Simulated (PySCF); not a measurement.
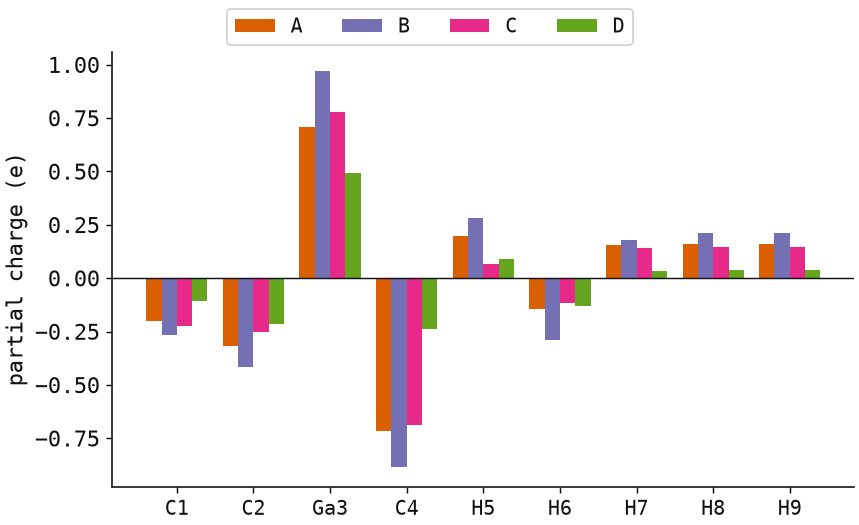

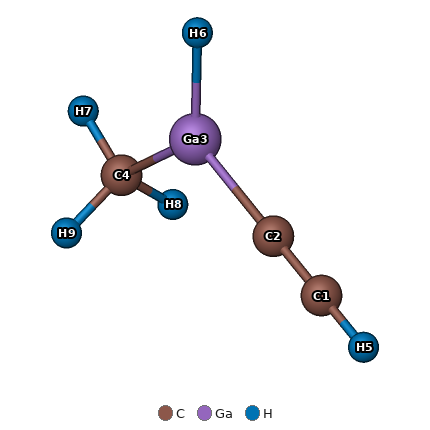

Atomic charges of C₃H₅Ga, SMILES C#[C][GaH][CH3], singlet by 4 schemes, PBE0/pcSseg-1 with PySCF 2.14.0, at a GFN2-xTB geometry (no frequency check).

### The schemes are ESP fit, Hirshfeld, IAO and Mulliken. Which series is which?

A: IAO (Ga3 0.71 e); B: ESP fit (Ga3 0.97 e); C: Mulliken (Ga3 0.78 e); D: Hirshfeld (Ga3 0.49 e).

Note: the tight-binding geometry is rougher than a DFT one and adds to the error.

Timing: the PBE0/pcSseg-1 NMR shielding run behind this (9 atoms in its input) needed 6.2 s on one thread of AMD EPYC 9R14, with a peak memory of 0.55 GiB. The host was shared, so the time is rough.
